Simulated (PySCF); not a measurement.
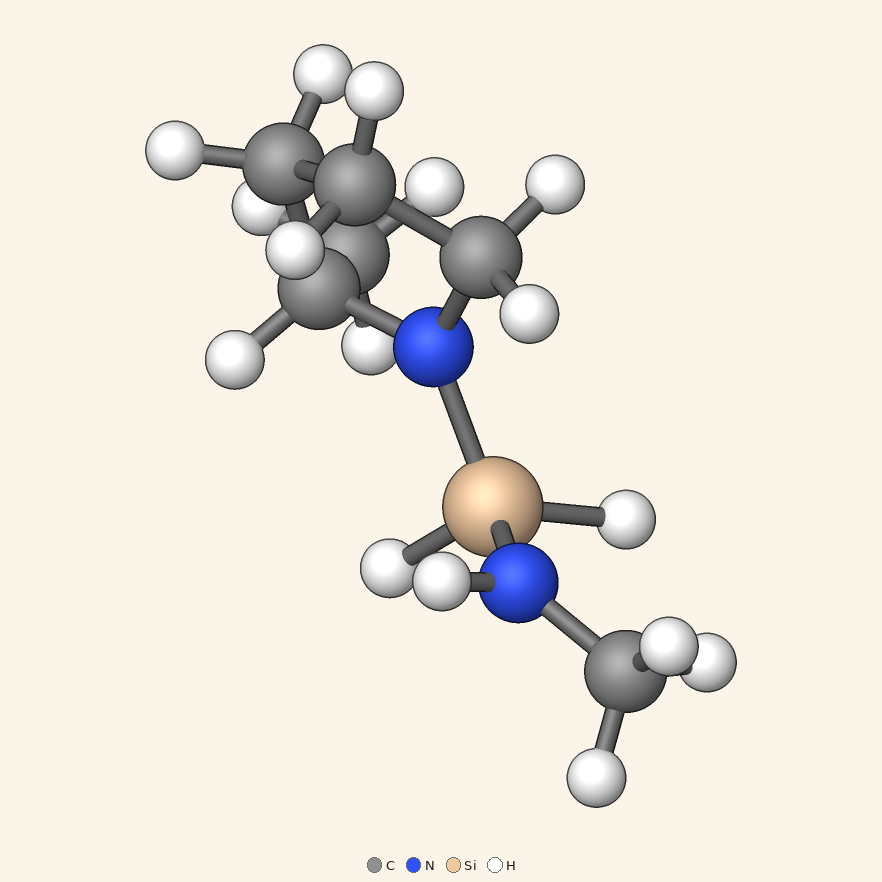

Source: calculation with PySCF.

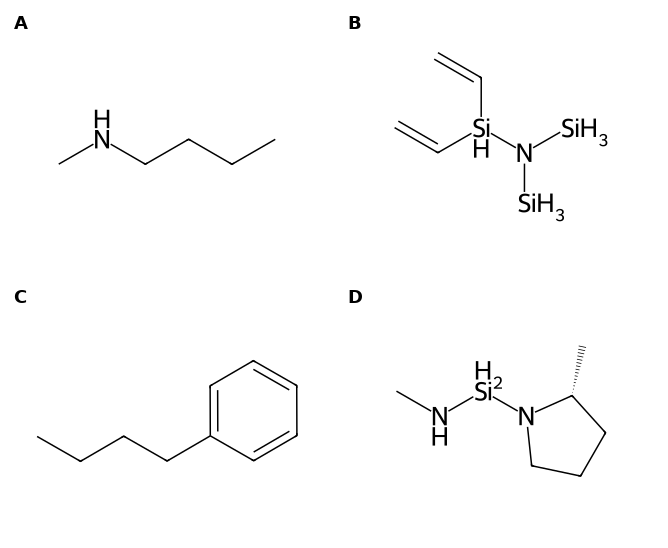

> Which structural formula matches the 3D model?

D, `CN[SiH2]N1CCC[C@H]1C`.

Time and hardware: 4 timed runs behind this (inputs of 19 to 25 atoms) needed 68 s to 6 min of wall time each, on one thread of Arm Neoverse V1 or Arm Neoverse V2. The hosts were shared, so the times are rough.
